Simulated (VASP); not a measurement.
# F: single-point calculation

The run: single-point calculation of F (2 atoms in the cell). Method and program: Kohn-Sham DFT of a periodic cell, PBE with D3, VASP PAW PBE potentials, recommended, no spin polarisation (VASP 6.6.1).

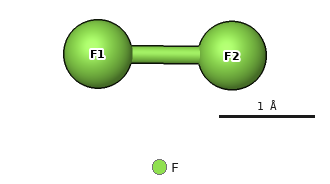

Fig. 1: The input geometry (ball-and-stick view of the molecule without its box, seen on its broad side; atoms are numbered from 1 in the order of the input). Bond lengths as drawn: F–F 1.42 Å.

**INCAR**
```
SYSTEM = F
  PREC = Accurate
  ENCUT = 400
  EDIFF = 1E-6
  ISMEAR = 0
  SIGMA = 0.01
  LREAL = .False.
  LASPH = .True.
  NELM = 100
  ALGO = Fast
  ISIF = 2
  LWAVE = .False.
  LCHARG = .False.
  GGA = PE
  IVDW = 11
  ISYM = 0
```

**KPOINTS**
```
regular mesh
0
Gamma
  1 1 1
  0 0 0
```

**POSCAR**
```
F                                       
1.0
   11.8512268750      0.0000000000      0.0000000000
    0.0000000000     12.3512268750      0.0000000000
    0.0000000000      0.0000000000     12.8512268750
  F             
     2
Selective dynamics
Direct
     0.5128225170999983    0.5587482883000021    0.4912183261999985   F   F   F
     0.4868077895620131    0.4477978054382863    0.5090279726079222   T   T   T
```

Run on 4 threads of Intel Xeon (Granite Rapids), 128 GiB of memory available, shared host.

Command:
```bash
cat potpaw_PBE.64/F/POTCAR > POTCAR
mpirun -np 4 vasp_gam > vasp.out
```

**OSZICAR**
```
N       E                     dE             d eps       ncg     rms          rms(c)
DAV:   1     0.187826456059E+03    0.18783E+03   -0.25600E+03    32   0.491E+02
DAV:   2     0.728120309442E+02   -0.11501E+03   -0.11396E+03    44   0.112E+02
DAV:   3     0.629484914286E+01   -0.66517E+02   -0.52454E+02    32   0.104E+02
DAV:   4    -0.439562255088E+01   -0.10690E+02   -0.10683E+02    32   0.564E+01
DAV:   5    -0.443799193843E+01   -0.42369E-01   -0.42363E-01    40   0.348E+00    0.795E+00
RMM:   6    -0.374929818214E+01    0.68869E+00   -0.23062E-01    26   0.447E+00    0.445E+00
RMM:   7    -0.360335277807E+01    0.14595E+00   -0.32952E-01    30   0.560E+00    0.491E-01
RMM:   8    -0.359993897435E+01    0.34138E-02   -0.17430E-02    32   0.137E+00    0.697E-02
RMM:   9    -0.360044577330E+01   -0.50680E-03   -0.14712E-03    32   0.368E-01    0.392E-02
RMM:  10    -0.360095871004E+01   -0.51294E-03   -0.31005E-04    32   0.159E-01    0.165E-02
RMM:  11    -0.360115946129E+01   -0.20075E-03   -0.69231E-05    31   0.638E-02    0.679E-03
RMM:  12    -0.360140075447E+01   -0.24129E-03   -0.44091E-05    33   0.456E-02    0.686E-03
RMM:  13    -0.360147475581E+01   -0.74001E-04   -0.11637E-05    32   0.265E-02    0.481E-03
RMM:  14    -0.360164639929E+01   -0.17164E-03   -0.25101E-05    31   0.256E-02    0.318E-03
RMM:  15    -0.360166941407E+01   -0.23015E-04   -0.53796E-06    30   0.165E-02    0.217E-03
RMM:  16    -0.360171203820E+01   -0.42624E-04   -0.26987E-06    30   0.880E-03    0.228E-03
RMM:  17    -0.360171992780E+01   -0.78896E-05   -0.10267E-06    25   0.818E-03    0.890E-04
RMM:  18    -0.360172787883E+01   -0.79510E-05   -0.25767E-07    26   0.339E-03    0.204E-04
RMM:  19    -0.360173037004E+01   -0.24912E-05   -0.10338E-07    22   0.217E-03    0.357E-04
RMM:  20    -0.360173277656E+01   -0.24065E-05   -0.53951E-08    22   0.196E-03    0.198E-04
RMM:  21    -0.360173307841E+01   -0.30185E-06    0.00000E+00    17   0.110E-03
   1 F= -.36018295E+01 E0= -.36018295E+01  d E =-.220915E-16
```

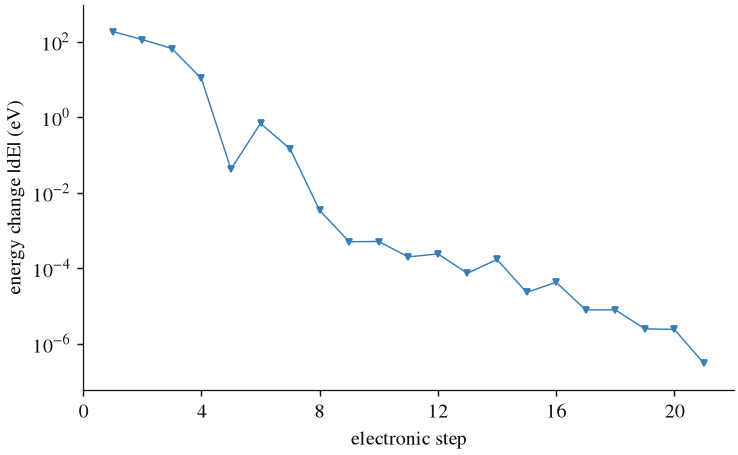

Fig. 2: Convergence of the self-consistent field: energy change |dE| against the electronic step. It takes 21 electronic steps. The density is held fixed in the first few steps, and dE rises again when its update begins.

**Parts of OUTCAR**
```
SYSTEM = F
   PREC = Accurate
   ENCUT = 400
   EDIFF = 1E-6
   ISMEAR = 0
   LREAL = .False.
   LASPH = .True.
   NELM = 100
   ISIF = 2
   GGA = PE
   IVDW = 11
   ISYM = 0
 IVDW          = 11
 VDW_S6        =  1.00000000  s6, scaling of the dipole-dipole dispersion
 VDW_S8        =  0.72200000  s8, scaling of the dipole-quadrupole dispersion
 VDW_RADIUS    = 50.20216178  two-body interaction cutoff (in Angstroms)
 VDW_CNRADIUS  = 21.16708996  CN, coordination number cutoff (in Angstroms)

 ion  position               nearest neighbor table
   1  0.513  0.559  0.491-   2 1.42
   2  0.487  0.448  0.509-   1 1.42

IMPORTANT INFORMATION: All symmetrisations will be switched off!
NOSYMM: (Re-)initialisation of all symmetry stuff for point group C_1.

----------------------------------------------------------------------------------------

                                     Primitive cell

  volume of cell :    1881.1265

  direct lattice vectors                    reciprocal lattice vectors
    11.851226875  0.000000000  0.000000000     0.084379450  0.000000000  0.000000000
     0.000000000 12.351226875  0.000000000     0.000000000  0.080963617  0.000000000
     0.000000000  0.000000000 12.851226875     0.000000000  0.000000000  0.077813582

  length of vectors
    11.851226875 12.351226875 12.851226875     0.084379450  0.080963617  0.077813582

  position of ions in fractional coordinates (direct lattice)
     0.512822517  0.558748288  0.491218326
     0.486807790  0.447797805  0.509027973

  ion indices of the primitive-cell ions
   primitive index   ion index
                 1           1
                 2           2

----------------------------------------------------------------------------------------

 KPOINTS: regular mesh

Automatic generation of k-mesh.
 Grid dimensions read from file:
 generate k-points for:    1    1    1

 Generating k-lattice:

  Cartesian coordinates                     Fractional coordinates (reciprocal lattice)
     0.084379450  0.000000000  0.000000000     1.000000000  0.000000000  0.000000000
     0.000000000  0.080963617  0.000000000     0.000000000  1.000000000  0.000000000
     0.000000000  0.000000000  0.077813582     0.000000000  0.000000000  1.000000000

  Length of vectors
     0.084379450  0.080963617  0.077813582

  Shift w.r.t. Gamma in fractional coordinates (k-lattice)
     0.000000000  0.000000000  0.000000000

 Subroutine IBZKPT returns following result:
 ===========================================

 Found      1 irreducible k-points:

 Following reciprocal coordinates:
            Coordinates               Weight
  0.000000  0.000000  0.000000      1.000000
   k-points           NKPTS =      1   k-points in BZ     NKDIM =      1   number of bands    NBANDS=     12
   number of dos      NEDOS =    301   number of ions     NIONS =      2
   total plane-waves  NPLWV = 564480
   dimension x,y,z NGX =    80 NGY =   84 NGZ =   84
   dimension x,y,z NGXF=   160 NGYF=  168 NGZF=  168
   ions per type =               2
   NGX,Y,Z   is equivalent  to a cutoff of  11.22, 11.31, 10.87 a.u.
   NGXF,Y,Z  is equivalent  to a cutoff of  22.44, 22.61, 21.73 a.u.
 SYSTEM =  F
   PREC   = accura    normal or accurate (medium, high low for compatibility)
   ISTART =      0    job   : 0-new  1-cont  2-samecut
   ICHARG =      2    charge: 1-file 2-atom 10-const
   ISPIN  =      1    spin polarized calculation?
   LNONCOLLINEAR =      F non collinear calculations
   LSORBIT =      F    spin-orbit coupling
   LASPH  =      T    aspherical Exc in radial PAW
   ENCUT  =  400.0 eV  29.40 Ry    5.42 a.u.  19.33 20.14 20.96*2*pi/ulx,y,z
   NELM   =    100;   NELMIN=  2; NELMDL= -5     # of ELM steps
   EDIFF  = 0.1E-05   stopping-criterion for ELM
   LREAL  =      F    real-space projection
   EDIFFG = 0.1E-04   stopping-criterion for IOM
   NSW    =      0    number of steps for IOM
   IBRION =     -1    ionic relax: 0-MD 1-quasi-New 2-CG
   NFREE  =      0    steps in history (QN), initial steepest desc. (CG)
   ISIF   =      2    stress and relaxation
   ISYM   =      0    0-nonsym 1-usesym 2-fastsym
   POTIM  = 0.5000    time-step for ionic-motion
   TEBEG  =    0.0;   TEEND  =   0.0 temperature during run
   PSTRESS=    0.0 pullay stress
   NELECT =      14.0000    total number of electrons
   NUPDOWN=      -1.0000    fix difference up-down
   EMIN   =  10.00;   EMAX   =-10.00  energy-range for DOS
   EFERMI =   0.00;   METHOD = LEGACY
   ISMEAR =     0;   SIGMA  =   0.01  broadening in eV -4-tet -1-fermi 0-gaus
   EFERMI_NEDOS =   21; number of points for ismear=-14 and -15
   IALGO  =     68    algorithm
   IMIX   =      4    mixing-type and parameters
     AMIX     =   0.40;   BMIX     =  1.00
     AMIX_MAG =   1.60;   BMIX_MAG =  1.00
  volume/ion in A,a.u.               =     940.56      6347.23
  Fermi-wavevector in a.u.,A,eV,Ry     =   0.319628  0.604009  1.389999  0.102162
  Thomas-Fermi vector in A             =   1.205525
   LORBIT       =      0    0 simple, 1 ext, 2 COOP (PROOUT), +10 PAW based schemes
   GGA     = PE    functional components
   LHFCALC =     F    Hartree Fock is set to
   AEXX    =    0.0000 exact exchange contribution
   IVDW    =    11    specifies the selected vdW correction
   LEPSILON=     F    determine dielectric tensor
   LRPA    =     F    only Hartree local field effects (RPA)
 non-spin polarized calculation
 RMM-DIIS sequential band-by-band and
 Gauss-broadening in eV      SIGMA  =   0.01
  energy-cutoff  :      400.00
  volume of cell :     1881.13
 maximum number of plane-waves:     17096
 NGX is ok and might be reduce to    80
   NGX = 39   NGY = 41   NGZ = 41

 number of electron      13.9999946 magnetization

 Free energy of the ion-electron system (eV)
  ---------------------------------------------------
  ext. energy  EPLUGINS =         0.00000000
  ---------------------------------------------------
  free energy    TOTEN  =        -3.60173308 eV

  energy without entropy =       -3.60173308  energy(sigma->0) =       -3.60173308

 E-fermi :  -9.4059     XC(G=0):  -0.3366     alpha+bet : -0.0686

 val. band max:       -9.4635939048   @ k =   0.0000   0.0000   0.0000
 cond. band min:      -6.0279134815   @ k =   0.0000   0.0000   0.0000
 fundamental gap:      3.4356804233
 Fermi energy:        -9.4058518049

 k-point     1 :       0.0000    0.0000    0.0000
  band No.  band energies     occupation
      1     -33.8842      2.00000
      2     -27.7491      2.00000
      3     -15.3567      2.00000
      4     -12.7532      2.00000
      5     -12.7530      2.00000
      6      -9.4650      2.00000
      7      -9.4636      2.00000
      8      -6.0279      0.00000
      9      -0.2641      0.00000
     10       0.5632      0.00000
     11       0.7386      0.00000
     12       0.7754      0.00000

------------------------ aborting loop because EDIFF is reached ----------------------------------------

 Edisp (eV)   -0.00010

 E8    (eV) :    -0.0001

  FORCE on cell =-STRESS in cart. coord.  units (eV):
  Direction    XX          YY          ZZ          XY          YZ          ZX
  --------------------------------------------------------------------------------------
  -------------------------------------------------------------------------------------
  Total      -2.87623    -1.90181    -2.95885     0.24130    -0.18105    -0.04199
  in kB      -2.44972    -1.61979    -2.52009     0.20552    -0.15420    -0.03576
  external pressure =       -2.20 kB  Pullay stress =        0.00 kB

 VOLUME and BASIS-vectors are now :
 -----------------------------------------------------------------------------
  energy-cutoff  :      400.00
  volume of cell :     1881.13
      direct lattice vectors                 reciprocal lattice vectors
    11.851226875  0.000000000  0.000000000     0.084379450  0.000000000  0.000000000
     0.000000000 12.351226875  0.000000000     0.000000000  0.080963617  0.000000000
     0.000000000  0.000000000 12.851226875     0.000000000  0.000000000  0.077813582

 POSITION                                       TOTAL-FORCE (eV/Angst)
 -----------------------------------------------------------------------------------
      6.07758      6.90123      6.31276         0.003219     -0.000347      0.001060
      5.76927      5.53085      6.54163        -0.003219      0.000347     -0.001060
 -----------------------------------------------------------------------------------
    total drift:                               -0.000847      0.000164      0.000234

  FREE ENERGIE OF THE ION-ELECTRON SYSTEM (eV)
  ---------------------------------------------------
  free  energy   TOTEN  =        -3.6018294616 eV

  energy  without entropy=       -3.6018294616  energy(sigma->0) =       -3.60182946
```

**CONTCAR**
```
F
   1.00000000000000
    11.8512268750000000    0.0000000000000000    0.0000000000000000
     0.0000000000000000   12.3512268750000000    0.0000000000000000
     0.0000000000000000    0.0000000000000000   12.8512268750000000
  F
     2
Selective dynamics
Direct
     0.5128225170999983    0.5587482883000021    0.4912183261999985   F   F   F
     0.4868077895620146    0.4477978054382845    0.5090279726079245   T   T   T

  0.00000000E+00  0.00000000E+00  0.00000000E+00
  0.00000000E+00  0.00000000E+00  0.00000000E+00
```

**Results in brief**

```csv
quantity,value
outcome,converged
electrons treated,14
free energy,−3.6018 eV
dispersion energy,−0.0001 eV
Fermi energy,−9.406 eV
gap on the k-point mesh,3.44 eV
"largest force (length of the vector), held atoms and coordinates included",0.003 eV/Å
wall time,15 s (CPU time 46 s)
peak memory,0.37 GiB
```
